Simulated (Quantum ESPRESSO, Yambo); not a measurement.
# Ti2CO2 (MXene monolayer): G0W0 with Yambo, start to end, part 2 of 2

Aim: the G0W0 gap of Ti2CO2 (MXene monolayer) on PBE, step by step.

Quantum ESPRESSO 7.5 and Yambo 5.3.0; PBE and many-body steps on it, plane waves. Known limits of the many-body steps: not at the basis limit.

So far. Step 2 (Ground state): The gap is indirect, with the least direct gap 0.31 eV higher. Step 3 (Empty states on the mesh, 9×9×1 mesh, 60 bands): On this mesh the gap is 0.360 eV.

### 4. Conversion and set-up

This step: Yambo 5.3.0; conversion and set-up on PBE, plane waves, norm-conserving pseudopotentials.

The states are converted to the many-body program's format and the q mesh is built.

On the command line:

```sh
(cd o/x.save; p2y > p2y.log; mv SAVE ../..); yambo > setup.log
```

The log of the run:

```text
 Yambo, version 5.3.0

 [02] CORE Variables Setup
 =========================

  [02.01] Unit cells
  ==================

  Cell kind             :  HCP
  Atoms in the cell     :  C  Ti  O
  number of C  atoms    :  1
  number of Ti atoms    :  2
  number of O  atoms    :  2

  List of atomic masses
  Mass of C     :  12.01100
  Mass of Ti    :  47.86700
  Mass of O     :  15.99900

  List of atomic coordinates    : [cc]
  C1       :   0.00000   0.00000  17.00754  order 1
  Ti1       : -0.22322E-09   3.3049       19.477      order 2
  Ti2       :   2.86211   1.65244  14.53808  order 3
  O1       :   2.86211   1.65244  21.18469  order 4
  O2       : -0.22322E-09   3.3049       12.830      order 5

  Alat factors          :   5.72423   4.95733  34.01507 [a.u.]
  Direct lattice volume :  965.2417 [a.u.]
  Direct lattice vectors:  A[ 1 ]  A[ 2 ]  A[ 3 ]
   A[ 1 ]:  1.000000 -0.000000  0.000000  [iru]
   5.724230 -0.000000  0.000000  [cc]
   A[ 2 ]: -0.500000  1.000000  0.000000  [iru]
  -2.862115  4.957328  0.000000  [cc]
   A[ 3 ]:  0.000000  0.000000  1.000000  [iru]
    0.00000   0.00000  34.01507  [cc]

  Recip. lattice volume :  0.256982 [a.u.]
  Recip. lattice vectors:  B[ 1 ]  B[ 2 ]  B[ 3 ]
   B[ 1 ]:  1.000000  0.500000  0.000000  [iku]
   1.097647  0.633727 -0.000000  [cc]
   B[ 2 ]:  0.000000  1.000000  0.000000  [iku]
   0.000000  1.267454 -0.000000  [cc]
   B[ 3 ]:  0.000000  0.000000  1.000000  [iku]
  -0.000000 -0.000000  0.184718  [cc]

  [02.02] Symmetries
  ==================

  Inversion symmetry    : yes
  Spatial inversion     : yes
  Inversion index       :   7
  K-space Time-reversal : no
  Magnetic symmetries   : no
  Group table correct   : yes
  Symmetries units      :  [cc]

   [S  1]:   1.0000       0.0000       0.0000      0.28703E-16   1.0000       0.0000       0.0000       0.0000       1.0000
   [S  2]:   1.0000       0.0000       0.0000     -0.38120E-10  -1.0000       0.0000       0.0000       0.0000      -1.0000
   [S  3]: -0.500000  0.866025  0.000000 -0.866025 -0.500000  0.000000  0.000000  0.000000  1.000000
[...]
[S 11]:  0.500000  0.866025  0.000000  0.866025 -0.500000  0.000000  0.000000  0.000000  1.000000
   [S 12]:  0.500000 -0.866025  0.000000 -0.866025 -0.500000  0.000000  0.000000  0.000000  1.000000

  [02.03] Reciprocal space
  ========================

  nG shells         :   4186
  nG charge         :   86337
  nG WFs            :  13551
  nC WFs            :  10842
  G-vecs. in first 80 shells:  [ Number ]
    1   3   5   7   9  11  13  19  31
    33   45   57   69   71   83   85   97  109
   111  123  125  137  143  155  157  169  181
[...]
717   741   753   765   789   801   825   837
  ...
  Shell energy in first 80 shells:  [ mHa ]
[...]
4641.79      4866.34      4918.91      4930.43      5170.66      5277.18      5292.85      5527.54      5622.54
[...]
WF components:  10709
  K [ 3]         [rlu]:  0.000000  0.222222  0.000000
         WF components:  10770
[...]
K [ 8]         [rlu]:  0.111111  0.333333  0.000000
[...]
K [ 9]         [rlu]:  0.111111  0.444444  0.000000
[...]
K [10]         [rlu]:  0.222222  0.222222  0.000000
[...]
K [11]         [rlu]:  0.222222  0.333333  0.000000
         WF components:  10830
  K [12]         [rlu]:  0.333333  0.333333  0.000000
         WF components:  10842

  [02.05] Energies & Occupations
  ==============================

  [X] === General ===
  [X] Electronic Temperature                        :  0.000000  0.000000 [eV K]
  [X] Bosonic    Temperature                        :  0.000000  0.000000 [eV K]
  [X] Finite Temperature mode                       : no
  [X] El. density                                   :  0.27965E+24 [cm-3]
  [X] Fermi Level                                   :  0.788699 [eV]

  [X] === Gaps and Widths ===
  [X] Conduction Band Min                           :  0.360008 [eV]
  [X] Valence Band Max                              :  0.000000 [eV]
  [X] Filled Bands                                  :  20
  [X] Empty Bands                                   :   21   60
  [X] Direct Gap                                    :  0.649982 [eV]
  [X] Direct Gap localized at k                     :  1
  [X] Indirect Gap                                  :  0.360008 [eV]
  [X] Indirect Gap between kpts                     :   1   5
  [X] Last valence band width                       :  2.814652 [eV]
  [X] 1st conduction band width                     :  0.789686 [eV]

  E @ K [ 1]:  [eV]
  -57.70660 -57.68091 -34.07382 -33.88232 -33.76621 -33.76621 -33.75057 -33.75057
[...]
occ @ K [ 1]
[...]
E @ K [ 2]:  [eV]
[...]
occ @ K [ 2]
[...]
E @ K [ 3]:  [eV]
[...]
occ @ K [ 3]
[...]
E @ K [ 8]:  [eV]
[...]
occ @ K [ 8]
[...]
E @ K [ 9]:  [eV]
[...]
occ @ K [ 9]
[...]
E @ K [10]:  [eV]
[...]
occ @ K [10]
[...]
E @ K [11]:  [eV]
[...]
occ @ K [11]
[...]
E @ K [12]:  [eV]
[...]
occ @ K [12]
[...]
0.000000  0.000000  0.000000  0.000000  0.000000  0.000000  0.000000  0.000000
   0.000000  0.000000  0.000000  0.000000  0.000000  0.000000  0.000000  0.000000

 [03] Transferred momenta grid and indexing
 ==========================================

 IBZ Q-points                                      :  12
 BZ  Q-points                                      :   81

 K/Q-points units:
 rlu = crystal or reduced units; cc = cartesian coordinates; iku = interal k-units

 Q [ 1]         [rlu]:  0.000000  0.000000  0.000000
 Q [ 2]         [rlu]:  0.36826E-17  0.11111       0.0000
 Q [ 3]         [rlu]:  0.73651E-17  0.22222       0.0000
[...]
Q [ 8]         [rlu]:  0.111111  0.333333  0.000000
 Q [ 9]         [rlu]:  0.111111  0.444444  0.000000
 Q [10]         [rlu]:  0.222222  0.222222  0.000000
 Q [11]         [rlu]:  0.222222  0.333333  0.000000
 Q [12]         [rlu]:  0.333333  0.333333  0.000000

  [03.01] X indexes
  =================

   [03.01.01] Sigma indexes
   ========================

 [06] Game Over & Game summary
```

### 5. Screening and self-energy, 9×9×1 mesh, 60 bands, screening to 88.4 eV

G0W0 replaces the xc potential by the self-energy, built once from these orbitals. Only a window of levels is corrected, while the sums run over the empty bands that the input names.

This step: G0W0 on PBE, plane waves, norm-conserving pseudopotentials.

Contents of gw1.in:

```
HF_and_locXC
gw0
dyson
ppa
em1d
rim_cut
rim_w
RandQpts= 3000000
RandGvec= 100 RL
CUTGeo= "slab z"
RandGvecW= 9 RL
EXXRLvcs= 76 Ry
VXCRLvcs= 304 Ry
Chimod= "HARTREE"
% BndsRnXp
 1 | 60 |
%
NGsBlkXp= 6.5 Ry
% LongDrXp
 1 | 1 | 0 |
%
% GbndRnge
 1 | 60 |
%
DysSolver= "n"
ExtendOut
PPAPntXp= 27.21138 eV
% QPkrange
 1 | 1 | 19 | 22 |
 5 | 5 | 19 | 22 |
%
```

On the command line:

```sh
OMP_NUM_THREADS=2 mpirun -n 2 yambo -F gw1.in -J gw1 -C gw1 > gw1.log
```

The log of the run:

```text
 Yambo, version 5.3.0

 [02] CORE Variables Setup
 =========================

  [... cell, symmetries and grids as in the set-up ...]

  [02.05] Energies & Occupations
  ==============================

  [X] === General ===
  [X] Electronic Temperature                        :  0.000000  0.000000 [eV K]
  [X] Bosonic    Temperature                        :  0.000000  0.000000 [eV K]
  [X] Finite Temperature mode                       : no
  [X] El. density                                   :  0.27965E+24 [cm-3]
  [X] Fermi Level                                   :  0.788699 [eV]

  [X] === Gaps and Widths ===
  [X] Conduction Band Min                           :  0.360008 [eV]
  [X] Valence Band Max                              :  0.000000 [eV]
  [X] Filled Bands                                  :  20
  [X] Empty Bands                                   :   21   60
  [X] Direct Gap                                    :  0.649982 [eV]
  [X] Direct Gap localized at k                     :  1
  [X] Indirect Gap                                  :  0.360008 [eV]
  [X] Indirect Gap between kpts                     :   1   5
  [X] Last valence band width                       :  2.814652 [eV]
  [X] 1st conduction band width                     :  0.789686 [eV]

 [03] Transferred momenta grid and indexing
 ==========================================

 IBZ Q-points                                      :  12
 BZ  Q-points                                      :   81

 K/Q-points units:
 rlu = crystal or reduced units; cc = cartesian coordinates; iku = interal k-units

 Q [ 1]         [rlu]:  0.000000  0.000000  0.000000
 Q [ 2]         [rlu]:  0.36826E-17  0.11111       0.0000
 Q [ 3]         [rlu]:  0.73651E-17  0.22222       0.0000
 Q [ 4]         [rlu]:  0.11048E-16  0.33333       0.0000
 Q [ 5]         [rlu]:  0.14730E-16  0.44444       0.0000
 Q [ 6]         [rlu]:  0.111111  0.111111  0.000000
 Q [ 7]         [rlu]:  0.111111  0.222222  0.000000
 Q [ 8]         [rlu]:  0.111111  0.333333  0.000000
 Q [ 9]         [rlu]:  0.111111  0.444444  0.000000
 Q [10]         [rlu]:  0.222222  0.222222  0.000000
 Q [11]         [rlu]:  0.222222  0.333333  0.000000
 Q [12]         [rlu]:  0.333333  0.333333  0.000000

 [04] Coloumb potential Random Integration (RIM)
 ===============================================

 Performing RIM of v_slab

  [04.01] RIM initialization
  ==========================

  * Diagonal components only detected *

  8 x (sBL volume)        :  0.025381 [a.u.]
  sBZ random points       :  3000000
  Points outside the sBZ  :  24000829
  RL volume               :  0.256982 [a.u.]
  Integrated volume       :  0.256974 [a.u.]

  [04.02] RIM integrals
  =====================

  Gamma point sphere radius             :  0.033067 [a.u.]
  Points outside the sphere             :  2398884
  [Int_sBZ(q=0) 1/q^2]*(Vol_sBZ)^(-1/3) =:  7.501542
                                 should be <:  7.795600

  Summary of Coulomb integrals for non-metallic bands |Q|[au] RIM/Bare

  Q [1] 0.100000E-4 0.962279 * Q [2] 0.140828 1.004011
  Q [6] 0.243922 1.026489 * Q [3] 0.281656 1.024679
  Q [7] 0.372596 1.018030 * Q [4] 0.422485 1.014750
  Q [10] 0.487843 1.011456 * Q [8] 0.507763 1.010616
  Q [5] 0.563313 1.008681 * Q [11] 0.613856 1.007353
  Q [9] 0.645356 1.006645 * Q [12] 0.731765 1.005179
  Non-periodic chartesian directions : none
  Optical renormalization            :  34.01507 [au]
  Polarizability dimension           : length

 [05] Coloumb potential CutOffslab
 =================================

 Cut directionsZ
 Slab Cutoff:Z
 Symmetry test passed : yes

 [06] Dipoles
 ============

  [06.01] Setup: observables and procedures
  =========================================

  [WARNING] [x,Vnl] slows the Dipoles computation. To neglect it rename the ns.kb_pp file

 [07] Dynamic Dielectric Matrix (PPA)
 ====================================

 [WR./gw1//ndb.pp]---------------------------------------------------------------
  Brillouin Zone Q/K grids (IBZ/BZ)                :   12   81   12   81
  RL vectors                                       :  13559 [WF]
  Coulomb cutoff potential                         : slab z
  Electronic Temperature                           :  0.000000 [K]
  Bosonic    Temperature                           :  0.000000 [K]
  PPA    diel. fun.  energies                      : Perdew, Burke & Ernzerhof(X)+Perdew, Burke & Ernzerhof(C)
  wavefunctions                                    : Perdew, Burke & Ernzerhof(X)+Perdew, Burke & Ernzerhof(C)
  Global Gauge                                     : length
  X matrix size                                    :  243
  X band range                                     :    1   60
  X e/h energy range                               : -1.000000 -1.000000 [eV]
  X Time ordering                                  : R
  X Hxc Kernel                                     : HARTREE
  X Drude frequency                                :  0.000000  0.000000
  X poles                                          :  100.0000 [o/o]
  RL vectors in the sum                            :  13559
  [r,Vnl] included                                 : yes
  Field direction                                  :  0.707107E-5  0.707107E-5   0.00000
  BZ energy Double Grid                            : no
  BZ energy DbGd points                            : 0
  BZ Q point size factor                           : -1.000000
  X Optical Averaged directions                    : none

 [08] Local Exchange-Correlation + Non-Local Fock
 ================================================

 [VXC] Plane waves :   86337
 [EXS] Plane waves :  10745

 QP @ state[ 1 ] K range:  1  1
 QP @ state[ 1 ] b range:  19  22
 QP @ state[ 2 ] K range:   5   5
 QP @ state[ 2 ] b range:  19  22

 [xc] Functional : Perdew, Burke & Ernzerhof(X)+Perdew, Burke & Ernzerhof(C)
 [xc] LIBXC used to calculate xc functional
  PP Number of Atomic Species                      :  3
  NLCC RL compoments                               :   86337
  PP Number of Atomic Species                      :  3
  NLCC RL compoments                               :   86337

 [xc] E_xc :  -23.30782 [Ha]
      E_xc :  -46.61564 [Ry]

  Local XC kind (lXC) : Perdew, Burke & Ernzerhof(X)+Perdew, Burke & Ernzerhof(C)
  Non-Local XC kind (nlXC) : Hartree-Fock

  Corrections @ K [1] :  [eV]
 <19|nlXC|19> = -18.33299  0.35964E-18 <19|lXC|19> = -17.47701  0.18882E-15
 <20|nlXC|20> = -18.33304 -0.69955E-17 <20|lXC|20> = -17.47715  0.000000
 <21|nlXC|21> = -12.84341 -0.23557E-17 <21|lXC|21> = -19.73094  0.000000
 <22|nlXC|22> = -12.84353 -0.22136E-17 <22|lXC|22> = -19.73113  0.37763E-15

  Corrections @ K [5] :  [eV]
 <19|nlXC|19> = -19.71478  0.82411E-17 <19|lXC|19> = -16.93799 -0.23602E-16
 <20|nlXC|20> = -18.40312  0.24717E-17 <20|lXC|20> = -16.60675  0.14161E-15
 <21|nlXC|21> = -13.15491 -0.20964E-17 <21|lXC|21> = -18.77194  0.47204E-16
 <22|nlXC|22> = -12.24529 -0.97360E-18 <22|lXC|22> = -20.26077 -0.47204E-16

 [09] Dyson equation: Newton solver
 ==================================

  [09.01] RIM-W interpolation
  ===========================

  [WARNING] RIM-W works only for 2D semiconductors with slab cutoff
  Found compatible q grid: 2D
  q_min[ 1 ]:  0.11111      0.20203E-11   0.0000     [rlu]
   0.111111  0.055556  0.000000 [iku]
  q_min[ 2 ]:  0.48908E-11  0.11111       0.0000     [rlu]
   0.48908E-11  0.11111       0.0000     [iku]
  G-vectors :   9
  G-vectors loaded:   63
  Number of interpolated frequencies:  2

  Evaluating coefficients q = 0
  Evaluating coefficients q = 0

  [09.02] RIM-W integrals
  =======================

  8 x (sBL volume)        :  0.025381 [a.u.]
  sBZ random points       :  3000000
  Points outside the sBZ  :  24000829
  RL volume               :  0.256982 [a.u.]
  Integrated volume       :  0.256974 [a.u.]

  [09.03] RIM integrals
  =====================

  Comparison between head Wc = W - v averages: < Wc > [au] RIM-W/RIM

   < -Wc [Q = 1] > 0.372587E-1 0.112815E-3 * < -Wc [Q = 2] > 0.004741 0.004602
   < -Wc [Q = 3] > 0.894711E-3 0.877954E-3 * < -Wc [Q = 4] > 0.316677E-3 0.313721E-3
   < -Wc [Q = 5] > 0.148213E-3 0.147407E-3 * < -Wc [Q = 6] > 0.001287 0.001257
   < -Wc [Q = 7] > 0.438821E-3 0.433993E-3 * < -Wc [Q = 8] > 0.195700E-3 0.194550E-3
   < -Wc [Q = 9] > 0.102151E-3 0.101728E-3 * < -Wc [Q = 10] > 0.217756E-3 0.216425E-3
   < -Wc [Q = 11] > 0.117283E-3 0.116812E-3 * < -Wc [Q = 12] > 0.712397E-4 0.709949E-4

  Comparison between head Wc = W - v averages: < Wc > [au] RIM-W/RIM

   < -Wc [G = 1,G`=0] > 0.372587E-1 0.112815E-3 * < -Wc [G = 2,G`=0] >-0.001771 0.000000
   < -Wc [G = 3,G`=0] >-0.001771 0.000000 * < -Wc [G = 4,G`=0] > 0.253001E-4  0.00000
   < -Wc [G = 5,G`=0] > 0.252955E-4  0.00000 * < -Wc [G = 6,G`=0] > 0.109919E-3  0.00000
   < -Wc [G = 7,G`=0] > 0.109922E-3  0.00000 * < -Wc [G = 8,G`=0] >-0.230878E-4  0.00000
   < -Wc [G = 9,G`=0] >-0.230872E-4  0.00000

 [10] G0W0 (W PPA)
 =================

 [  GW  ] Bands range     :    1   60
 [GW/PPA] G damping       :  0.100000 [eV]

 QP @ state[ 1 ] K range:  1  1
 QP @ state[ 1 ] b range:  19  22
 QP @ state[ 2 ] K range:   5   5
 QP @ state[ 2 ] b range:  19  22

  Sc/G bands                                       :    1   60
  Sc/G damping                                     :  0.100000 ev
  Sc bands terminator                              : no
  Sx RL components                                 :  10745

  QP @ state[ 1 ] K range                          :  1  1
  QP @ state[ 1 ] b range                          :  19  22
  QP @ state[ 2 ] K range                          :   5   5
  QP @ state[ 2 ] b range                          :  19  22
  GF energies kind                                 : Perdew, Burke & Ernzerhof(X)+Perdew, Burke & Ernzerhof(C)
  GF WF`s kind                                     : Perdew, Burke & Ernzerhof(X)+Perdew, Burke & Ernzerhof(C)
  Xs energies kind                                 : Perdew, Burke & Ernzerhof(X)+Perdew, Burke & Ernzerhof(C)
  Xs WF`s kind                                     : Perdew, Burke & Ernzerhof(X)+Perdew, Burke & Ernzerhof(C)

 [14] Game Over & Game summary
```

This step gave:

* G0W0 gap on the points computed: 1.032 eV
* starting gap on the mesh: 0.3600 eV
* k of the valence top: 0, 0, 0
* k of the conduction bottom: 0, 0.4444, 0
* least direct G0W0 gap on the computed points: 1.515 eV
* Z at the valence top: 0.7113
* Z at the conduction bottom: 0.6966

The gap on the mesh goes from 0.36 eV to 1.03 eV, a correction of +0.67 eV.

Limits: finite bands, cutoff and mesh. v1 is the top filled band, c1 the lowest empty one. The levels before and after the correction (eV, zero at the valence-band top of each column):

```tsv
	conduction bottom	valence top
Kohn-Sham	0.36	0.00
G0W0	1.03	0.00
```

```tsv
	level	energy (eV)
Kohn-Sham	Γ v2-v1	0.000
Kohn-Sham	Γ c1-c2	0.650
Kohn-Sham	(0 0.444 0) v2	-1.884
Kohn-Sham	(0 0.444 0) v1	-1.547
Kohn-Sham	(0 0.444 0) c1	0.360
Kohn-Sham	(0 0.444 0) c2	1.615
G0W0	Γ v2-v1	0.000
G0W0	Γ c1-c2	1.515
G0W0	(0 0.444 0) v2	-2.189
G0W0	(0 0.444 0) v1	-1.710
G0W0	(0 0.444 0) c1	1.032
G0W0	(0 0.444 0) c2	2.530
```

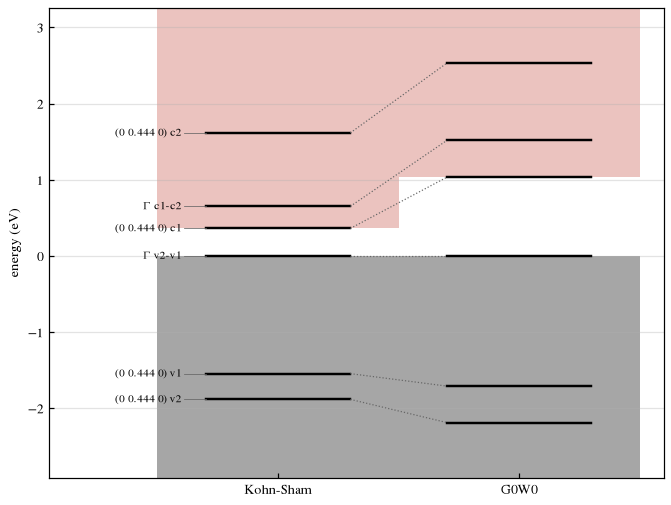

Levels before and after the correction. Shaded: valence and conduction bands.

### 6. Where the time went

Times are wall times on the hardware named with each run, good to a factor of about two.

```tsv
step	time	memory (GiB)
ground state	41 s	0.53
empty states on the mesh	14 s	0.53
```

### 7. Results

* PBE gap: 0.34 eV, indirect
* G0W0 gap on the mesh: 1.03 eV
* GW settings: 9×9×1 mesh, 60 bands, screening to 88.4 eV, Godby-Needs plasmon pole
* known limits: not at the basis limit

In words: G0W0 moves the gap on the mesh from 0.36 eV to 1.03 eV (+0.67 eV), with Z of 0.71 and 0.70 at the edges. Only 2 of the mesh's irreducible points were corrected, so a valley elsewhere could overtake. The dearest step here is «screening and self-energy». Bands and cutoff are finite, so the gap is not at the basis limit. The miss can reach some tenths of an eV and take either sign; the mesh is an error of its own. In the G0W0 run levels were corrected at 2 k points alone, so a gap called «on the mesh» is the least over those, and an edge elsewhere would be missed.

[Paths, hosts, dates, memory and timing lines, banners, echoed tables and standing remarks are left out of the program output.]

[Logs are printed without paths, hosts, clocks, repeated set-up lines and the standing remarks that a program may print on its own settings, such as how far it seeks lower states.]

[Runs of the session that timed out or met a known fault of the program may be left out.]

[Hosts, paths, dates, database ids (printed as entryN), source tags and the programs' standing remarks are cut or masked in the printed files.]
